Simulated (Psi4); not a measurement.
# BiF3 (SMILES [F][Bi]([F])[F]) at HF/def2-SVPD (core potential)

Aim: the energy change on altering one bond length of BiF3 at HF/def2-SVPD (core potential), from 2 runs. 

Program for the calculation: Psi4 1.11.

6 further runs of the same task are left out: 5 that didn't finish, 1 set aside as unsound or not needed.

### 1 The system as given

BiF3: 4 atoms, total charge 0, spin state singlet. As SMILES, `[F][Bi]([F])[F]`. Geometry: a GFN2-xTB relaxation, a rough one for these elements and not checked as a minimum.

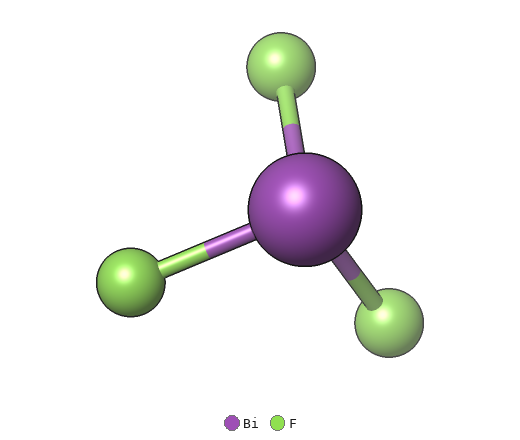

The structure, seen from a chosen angle (bismuth purple, fluorine green).

### 2 The energy at HF/def2-SVPD (core potential)

The input, bif3.xyz:

```xyz
4
BiF3
Bi    -0.005540     0.005290     0.834090
F      1.689960    -0.029630    -0.267590
F     -0.818300     1.475690    -0.291880
F     -0.866120    -1.451360    -0.274610
```

The input, run.py:

```python
import numpy as np
from ase.calculators.psi4 import Psi4
from ase.io import read

atoms = read('bif3.xyz')
calc = Psi4(atoms=atoms, method='hf', basis='def2-SVPD', memory='1600MB', num_threads=1, charge=0, multiplicity=1, label='calc', reference='rhf')
calc.psi4.set_options({'puream': True, 'e_convergence': 1e-09, 'd_convergence': 1e-08, 'scf_type': 'pk'})
atoms.calc = calc

print(f'energy: {atoms.get_potential_energy():.6f} eV')
```

Command:

```sh
$ python run.py
```

calc.dat, shortened:

```text
[...]
    !!!  WARNING: ECP capability is in beta. Please check occupations closely.  !!!
[...]
  Running in c1 symmetry.
[...]
  Nuclear repulsion =  206.428678935538358
[...]
  Multiplicity = 1
[...]
  Nalpha       = 25
  Nbeta        = 25
[...]
    Number of basis functions: 101
[...]
   @RHF iter   1:  -511.54304407320586   -2.68331e+00   6.43191e-03 DIIS/ADIIS
[...]
   @RHF iter  11:  -511.70402932550525   -4.54747e-12   4.89415e-09 DIIS
[...]
    Orbital Energies [Eh]
    ---------------------
    Doubly Occupied:
       1A    -26.263521     2A    -26.263506     3A    -26.263432
       4A     -6.813404     5A     -4.393007     6A     -4.392995
       7A     -4.388867     8A     -1.538547     9A     -1.538450
      10A     -1.517956    11A     -1.445210    12A     -1.445198
      13A     -1.440581    14A     -1.408244    15A     -1.408214
      16A     -0.826586    17A     -0.645899    18A     -0.645836
      19A     -0.639087    20A     -0.619842    21A     -0.619797
      22A     -0.605340    23A     -0.601006    24A     -0.600964
      25A     -0.510707
[...]
  @RHF Final Energy:  -511.70402932550525
   => Energetics <=
    Nuclear Repulsion Energy =            206.4286789355383576
    One-Electron Energy =               -1202.5930230669655430
    Two-Electron Energy =                 484.4603148059219961
    Total Energy =                       -511.7040293255052461
[...]
 Multipole Moments:
 ------------------------------------------------------------------------------------
     Multipole            Electronic (a.u.)      Nuclear  (a.u.)        Total (a.u.)
 ------------------------------------------------------------------------------------
 L = 1.  Multiply by 2.5417464519 to convert [e a0] to [Debye]
 Dipole X            :         -0.2439210            0.2273275           -0.0165935
 Dipole Y            :          0.2338677           -0.2171716            0.0166961
 Dipole Z            :         36.7867364          -34.2258184            2.5609180
 Magnitude           :                                                    2.5610262
[...]
```

On the terminal:

```text
energy: -13924.175872 eV
```

Wall time 2.8 s (1 thread of Intel Xeon 6975P-C (Granite Rapids), shared host); peak memory 0.4 GiB.

### 3 The distorted shape

The input, bif3.json:

```json
{
 "schema_name": "qcschema_input",
 "schema_version": 1,
 "molecule": {
  "schema_name": "qcschema_molecule",
  "schema_version": 2,
  "symbols": ["Bi", "F", "F", "F"],
  "geometry": [-0.49102833, 0.01989504, 1.88845434, 3.19356156, -0.05599259, -0.50567181, -2.02692213, 2.79854833, -0.23932059, -2.11728883, -2.73277452, -0.20668502],
  "molecular_charge": 0,
  "molecular_multiplicity": 1,
  "fix_symmetry": "c1"
 },
 "driver": "energy",
 "model": {
  "method": "scf",
  "basis": "def2-SVPD"
 },
 "keywords": {
  "puream": true,
  "e_convergence": 1e-09,
  "d_convergence": 1e-08,
  "scf_type": "pk",
  "scf_properties": ["MAYER_INDICES", "QUADRUPOLE", "WIBERG_LOWDIN_INDICES"]
 }
}
```

Command:

```sh
$ psi4 --qcschema bif3.json -n 1 --memory 1600MB
```

stdout, shortened:

```text
[...]
    !!!  WARNING: ECP capability is in beta. Please check occupations closely.  !!!
[...]
  Running in c1 symmetry.
[...]
  Nuclear repulsion =  197.259597828126488
[...]
  Multiplicity = 1
[...]
  Nalpha       = 25
  Nbeta        = 25
[...]
    Number of basis functions: 101
[...]
   @RHF iter   1:  -511.50778169770030   -2.67648e+00   6.38820e-03 ADIIS/DIIS
[...]
   @RHF iter  13:  -511.67435036053496   -1.02318e-12   1.96575e-09 DIIS
[...]
    Orbital Energies [Eh]
    ---------------------
    Doubly Occupied:
       1A    -26.279595     2A    -26.279509     3A    -26.212623
       4A     -6.837601     5A     -4.416729     6A     -4.416204
       7A     -4.412796     8A     -1.555280     9A     -1.542596
      10A     -1.468094    11A     -1.468055    12A     -1.465036
      13A     -1.462148    14A     -1.427622    15A     -1.414055
      16A     -0.831410    17A     -0.651293    18A     -0.646845
      19A     -0.643438    20A     -0.628145    21A     -0.616389
      22A     -0.583568    23A     -0.553399    24A     -0.552939
      25A     -0.512214
[...]
  @RHF Final Energy:  -511.67435036053496
   => Energetics <=
    Nuclear Repulsion Energy =            197.2595978281264877
    One-Electron Energy =               -1184.1127297507903222
    Two-Electron Energy =                 475.1787815621288473
    Total Energy =                       -511.6743503605349588
[...]
 Multipole Moments:
 ------------------------------------------------------------------------------------
     Multipole            Electronic (a.u.)      Nuclear  (a.u.)        Total (a.u.)
 ------------------------------------------------------------------------------------
 L = 1.  Multiply by 2.5417464519 to convert [e a0] to [Debye]
 Dipole X            :         -3.5296980            2.8360646           -0.6936333
 Dipole Y            :          0.3011999           -0.2709055            0.0302943
 Dipole Z            :         38.8729943          -35.9208958            2.9520985
 Magnitude           :                                                    3.0326441
 L = 2.  Multiply by 1.3450342976 to convert [e a0^2] to [Debye ang]
 Quadrupole XX       :       -205.4704781          166.9377649          -38.5327132
 Quadrupole XY       :          0.6671310           -0.6100906            0.0570404
[...]
```

The result, in JSON:

```text
{
 "driver": "energy",
 "model": {
  "method": "scf",
  "basis": "def2-SVPD"
 },
 "success": true,
 "return_result": -511.67435036053496,
 "properties": {
  "calcinfo_nbasis": 101,
  "calcinfo_nmo": 101,
  "calcinfo_nalpha": 25,
  "calcinfo_nbeta": 25,
  "calcinfo_natom": 4,
  "nuclear_repulsion_energy": 197.2595978281265,
  "return_energy": -511.67435036053496,
  "scf_one_electron_energy": -1184.1127297507903,
  "scf_two_electron_energy": 475.17878156212885,
  "scf_dipole_moment": [-0.6936333312887184, 0.030294336355296103, 2.9520984623130317],
  "scf_total_energy": -511.67435036053496,
  "scf_iterations": 13
 }
}
```

It took 2.8 s on 1 thread of Intel Xeon 6975P-C (Granite Rapids), shared host; peak memory 0.39 GiB.

### 4 Outcome

At HF/def2-SVPD (core potential):

| quantity | value |
| --- | --- |
| first shape: total energy | -511.70403 Eh |
| first shape: dipole moment | 6.51 D |
| first shape: HOMO energy | -13.90 eV |
| first shape: LUMO energy | 0.52 eV |
| first shape: HOMO–LUMO gap | 14.42 eV |
| distorted shape: total energy | -511.67435 Eh |
| distorted shape: dipole moment | 7.71 D |
| distorted shape: HOMO energy | -13.94 eV |
| distorted shape: LUMO energy | -0.45 eV |
| distorted shape: HOMO–LUMO gap | 13.49 eV |
| energy change with the Bi1–F2 bond stretched from 2.022 to 2.326 Å | 0.808 eV |

**Reading.** With the Bi1–F2 bond stretched from 2.022 to 2.326 Å the energy rises by 0.81 eV (77.9 kJ/mol). The first shape isn't relaxed at this level, so the change isn't measured from a minimum.
